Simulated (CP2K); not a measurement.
**AlSiNH6O (SMILES O[SiH2][NH][AlH2]) at 3 levels**

Aim: a comparison of 3 runs (AM1, PM3, PM6) of AlSiNH6O. 

The results are computed with CP2K 2026.2.

2 further runs of the same task are left out: 1 that didn't finish, 1 set aside as unsound or not needed.

## (1) The system as given

AlSiNH6O has 10 atoms, charge 0, and is taken as a singlet. As SMILES, `O[SiH2][NH][AlH2]`. The N3–H8 distance was set to 1.317 Å, away from the relaxed value.

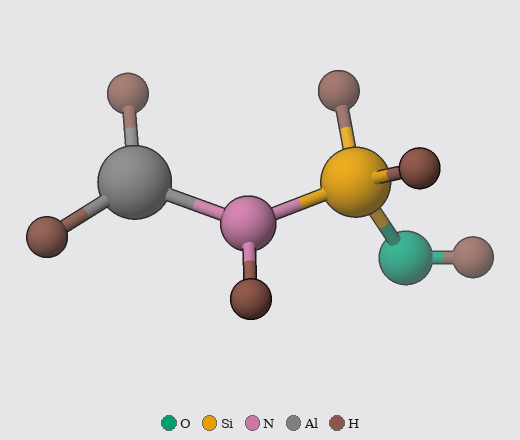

Viewed from a chosen angle; oxygen teal, silicon amber, nitrogen pink, aluminium grey, hydrogen brown.

## (2) A single-point energy at AM1 (run 1)

qs.inp reads:

```
&GLOBAL
 PROJECT qs
 RUN_TYPE ENERGY
 PRINT_LEVEL MEDIUM
&END GLOBAL
&FORCE_EVAL
 METHOD QUICKSTEP
 &DFT
  &QS
   METHOD AM1
   EPS_DEFAULT 1.0E-10
   &SE
    &COULOMB
     CUTOFF [angstrom] 50
     RC_RANGE [angstrom] 0
    &END COULOMB
    &EXCHANGE
     CUTOFF [angstrom] 50
     RC_RANGE [angstrom] 0
    &END EXCHANGE
   &END SE
  &END QS
  # no periodic images
  &POISSON
   PERIODIC NONE
   POISSON_SOLVER ANALYTIC
  &END POISSON
  # SCF settings
  &SCF
   SCF_GUESS ATOMIC
   EPS_SCF 1.0E-07
   MAX_SCF 100
   &DIAGONALIZATION
    ALGORITHM STANDARD
   &END DIAGONALIZATION
   &MIXING
    METHOD DIRECT_P_MIXING
    ALPHA 0.4
   &END MIXING
  &END SCF
  &PRINT
   &MOMENTS
    PERIODIC F
    REFERENCE COM
    MAX_MOMENT 1
   &END MOMENTS
   &MO ON
    ENERGIES T
    OCCUPATION_NUMBERS T
    NDIGITS 6
    &EACH
     QS_SCF 0
    &END EACH
    ADD_LAST NUMERIC
   &END MO
   &HIRSHFELD OFF
   &END HIRSHFELD
  &END PRINT
 &END DFT
 &SUBSYS
  # box in angstrom
  &CELL
   ABC 16.8 14.9 16.7
   PERIODIC NONE
  &END CELL
  &COORD
   O     -1.957252    -0.470114    -0.905696
   Si    -0.716452     0.597586    -0.700796
   N      0.553448    -0.158614     0.160404
   Al     1.093448     0.128886     1.837104
   H     -2.539652    -0.324214    -1.652296
   H     -1.140052     1.767486     0.111304
   H     -0.282652     1.054986    -2.052396
   H      1.159400    -1.127800    -0.493000
   H      0.368548     1.254286     2.676004
   H      2.285548    -0.760514     2.379504
  &END COORD
  &TOPOLOGY
   &CENTER_COORDINATES
   &END CENTER_COORDINATES
  &END TOPOLOGY
 &END SUBSYS
&END FORCE_EVAL
```

Run with:

```console
$ OMP_NUM_THREADS=1 cp2k.psmp -i qs.inp -o qs.out
```

Log:

```text
CP2K| version string:                                       CP2K version 2026.2
[...]
 GLOBAL| Method name                                                        CP2K
[...]
 GLOBAL| Run type                                                         ENERGY
[...]
                             - Atoms:                                         10
[...]
                             - Spherical basis functions:                     22
[...]
 Number of electrons:                                                         24
[...]
     1 P_Mix/Diag. 0.40E+00    0.0     0.73096109       -22.1550587029 -2.22E+01
[...]
    19 DIIS/Diag.  0.58E-07    0.0     0.00000008       -27.3402058539 -2.13E-14
  *** SCF run converged in    19 steps ***
  Core-core repulsion energy [eV]:                           1297.75918016515470
  Core Hamiltonian energy [eV]:                             -1194.30750628421674
  Two-electron integral energy [eV]:                        -1694.83302017836240
  Electronic energy [eV]:                                   -2041.72401637339794
  Total energy [eV]:                                         -743.96483620824301
  Atomic reference energy [eV]:                               741.49463341000705
  Heat of formation [kcal/mol]:                               -56.96423429647756
[...]
 SE_DIPOLE| Moment [Debye]         -0.15628440       0.02482207       2.02011856
 SE_DIPOLE| Derivative [a.u.]       0.00000000       0.00000000       0.00000000
 ENERGY| Total FORCE_EVAL ( QS ) energy [hartree]            -27.340205853918473
[...]
```

Run time: 0.2 s. Hardware: 1 thread of Arm Neoverse V2, shared host.

## (3) A single-point energy at PM3 (run 2)

molecule.xyz reads:

```xyz
10

O     -1.957252    -0.470114    -0.905696
Si    -0.716452     0.597586    -0.700796
N      0.553448    -0.158614     0.160404
Al     1.093448     0.128886     1.837104
H     -2.539652    -0.324214    -1.652296
H     -1.140052     1.767486     0.111304
H     -0.282652     1.054986    -2.052396
H      1.159400    -1.127800    -0.493000
H      0.368548     1.254286     2.676004
H      2.285548    -0.760514     2.379504
```

calc.inp reads:

```
&GLOBAL
 PROJECT_NAME calc
 RUN_TYPE ENERGY
 PRINT_LEVEL MEDIUM
&END GLOBAL

&FORCE_EVAL
 METHOD QS
 &DFT
  &QS
   METHOD PM3
   EPS_DEFAULT 1.0E-10
   &SE
    &COULOMB
     CUTOFF [angstrom] 50
     RC_RANGE [angstrom] 0
    &END COULOMB
    &EXCHANGE
     CUTOFF [angstrom] 50
     RC_RANGE [angstrom] 0
    &END EXCHANGE
   &END SE
  &END QS
  # cluster boundary conditions
  &POISSON
   PERIODIC NONE
   POISSON_SOLVER ANALYTIC
  &END POISSON
  &SCF
   SCF_GUESS ATOMIC
   EPS_SCF 1.0E-06
   MAX_SCF 40
   &OT
    MINIMIZER CG
    PRECONDITIONER FULL_ALL
   &END OT
   &OUTER_SCF
    EPS_SCF 1.0E-06
    MAX_SCF 5
   &END OUTER_SCF
  &END SCF
  &PRINT
   &MOMENTS
    PERIODIC F
    REFERENCE COM
    MAX_MOMENT 1
   &END MOMENTS
   &MO_CUBES
    NLUMO 3
    NHOMO -1
    WRITE_CUBE F
   &END MO_CUBES
   &HIRSHFELD OFF
   &END HIRSHFELD
  &END PRINT
 &END DFT
 &SUBSYS
  # box in angstrom
  &CELL
   ABC 14.8 12.9 14.7
   PERIODIC NONE
  &END CELL
  &TOPOLOGY
   COORD_FILE_NAME molecule.xyz
   COORD_FILE_FORMAT XYZ
   &CENTER_COORDINATES
   &END CENTER_COORDINATES
  &END TOPOLOGY
 &END SUBSYS
&END FORCE_EVAL
```

Run with:

```console
$ OMP_NUM_THREADS=1 cp2k.psmp -i calc.inp > calc.out 2>&1
```

Log:

```text
CP2K| version string:                                       CP2K version 2026.2
[...]
 GLOBAL| Method name                                                        CP2K
[...]
 GLOBAL| Run type                                                         ENERGY
[...]
                             - Atoms:                                         10
[...]
                             - Spherical basis functions:                     22
[...]
 Number of electrons:                                                         24
[...]
     1 OT CG       0.15E+00    0.0     0.26892313       -20.7510907310 -2.08E+01
[...]
     6 OT CG       0.49E+00    0.0     0.00000077       -24.6246621553 -2.18E-10
  *** SCF run converged in     6 steps ***
  Core-core repulsion energy [eV]:                           1197.78571769837686
  Core Hamiltonian energy [eV]:                             -1046.48442120632421
  Two-electron integral energy [eV]:                        -1642.74486147659718
  Electronic energy [eV]:                                   -1867.85685194462280
  Total energy [eV]:                                         -670.07113424624595
  Atomic reference energy [eV]:                               669.23513641000693
  Heat of formation [kcal/mol]:                               -19.27856961739122
[...]
 SE_DIPOLE| Moment [Debye]          0.51835456      -0.24294996       3.21668762
 SE_DIPOLE| Derivative [a.u.]       0.00000000       0.00000000       0.00000000
 *** WARNING in qs_scf_post_se.F:140 :: Printing of MO cube files not ***
 *** implemented for Semi-Empirical method.                           ***
 ENERGY| Total FORCE_EVAL ( QS ) energy [hartree]            -24.624662155313331
[...]
```

Wall time 0.57 s (1 thread of Arm Neoverse V2, shared host).

## (4) A single-point energy at PM6 (run 3)

molecule.xyz is that of step 3.

mol.inp reads:

```
&GLOBAL
  PROJECT mol
  RUN_TYPE ENERGY
  PRINT_LEVEL MEDIUM
&END GLOBAL

&FORCE_EVAL
  METHOD QUICKSTEP
  &DFT
    &QS
      METHOD PM6
      EPS_DEFAULT 1.0E-10
      &SE
        &COULOMB
          CUTOFF [angstrom] 50
          RC_RANGE [angstrom] 0
        &END COULOMB
        &EXCHANGE
          CUTOFF [angstrom] 50
          RC_RANGE [angstrom] 0
        &END EXCHANGE
      &END SE
    &END QS
    ! no periodic images
    &POISSON
      PERIODIC NONE
      POISSON_SOLVER ANALYTIC
    &END POISSON
    ! self-consistent field
    &SCF
      SCF_GUESS ATOMIC
      EPS_SCF 1.0E-07
      MAX_SCF 150
      ADDED_MOS 2
      &DIAGONALIZATION
        ALGORITHM STANDARD
      &END DIAGONALIZATION
      &MIXING
        METHOD DIRECT_P_MIXING
        ALPHA 0.4
      &END MIXING
    &END SCF
    &PRINT
      &MOMENTS
        PERIODIC F
        REFERENCE COM
        MAX_MOMENT 1
      &END MOMENTS
      &MO ON
        ENERGIES T
        OCCUPATION_NUMBERS T
        NDIGITS 6
        &EACH
          QS_SCF 0
        &END EACH
        ADD_LAST NUMERIC
      &END MO
      &HIRSHFELD OFF
      &END HIRSHFELD
    &END PRINT
  &END DFT
  ! atoms, cell and kinds
  &SUBSYS
    &CELL
      ABC 20.8 18.9 20.7
      PERIODIC NONE
    &END CELL
    &TOPOLOGY
      COORD_FILE_NAME molecule.xyz
      COORD_FILE_FORMAT XYZ
      &CENTER_COORDINATES
      &END CENTER_COORDINATES
    &END TOPOLOGY
  &END SUBSYS
&END FORCE_EVAL
```

Run with:

```console
$ OMP_NUM_THREADS=1 cp2k.psmp -i mol.inp > mol.out 2>&1
```

Log:

```text
CP2K| version string:                                       CP2K version 2026.2
[...]
 GLOBAL| Method name                                                        CP2K
[...]
 GLOBAL| Run type                                                         ENERGY
[...]
                             - Atoms:                                         10
[...]
                             - Spherical basis functions:                     32
[...]
 Number of electrons:                                                         24
[...]
     1 P_Mix/Diag. 0.40E+00    0.0     0.64954357       -18.9281482623 -1.89E+01
[...]
    19 DIIS/Diag.  0.28E-07    0.0     0.00000008       -24.8639145687 -3.84E-13
  *** SCF run converged in    19 steps ***
  Core-core repulsion energy [eV]:                           1215.81085930492941
  Core Hamiltonian energy [eV]:                             -1110.02235340147445
  Two-electron integral energy [eV]:                        -1564.74005881839685
  Electronic energy [eV]:                                   -1892.39238281067264
  Total energy [eV]:                                         -676.58152350574346
  Atomic reference energy [eV]:                               675.23695441000712
  Heat of formation [kcal/mol]:                               -31.00650240216101
[...]
 SE_DIPOLE| Moment [Debye]         -0.87069481       0.72673325       1.04463857
 SE_DIPOLE| Derivative [a.u.]       0.00000000       0.00000000       0.00000000
 ENERGY| Total FORCE_EVAL ( QS ) energy [hartree]            -24.863914568708282
[...]
```

Run time: 0.2 s. Hardware: 1 thread of Arm Neoverse V2, shared host.

## (5) The series

```tsv
run	level	SCF convergence threshold	iteration cap	energy (Eh)	dipole moment (D)	HOMO energy (eV)	heat of formation (kcal/mol)	wall time
1	AM1	1e-07	100	-27.340206	2.03	-10.27	-57.0	0.2 s
2	PM3	1e-06	40	-24.624662	3.27	–	-19.3	0.57 s
3	PM6	1e-07	150	-24.863915	1.54	-10.11	-31.0	0.2 s
```

## (6) What came out

```
                quantity           value
     run 3: total energy    -24.86391 Eh
    run 3: dipole moment          1.54 D
      run 3: HOMO energy       -10.11 eV
      run 3: LUMO energy         0.59 eV
    run 3: HOMO–LUMO gap        10.70 eV
run 3: heat of formation  -31.0 kcal/mol
```

In words: The dipole moment (its size) runs from 1.54 D (PM6) to 3.27 D (PM3). Force-field and semi-empirical energies have zeros of their own, so their totals don't compare. All runs together took 0.97 s, the longest 0.57 s.
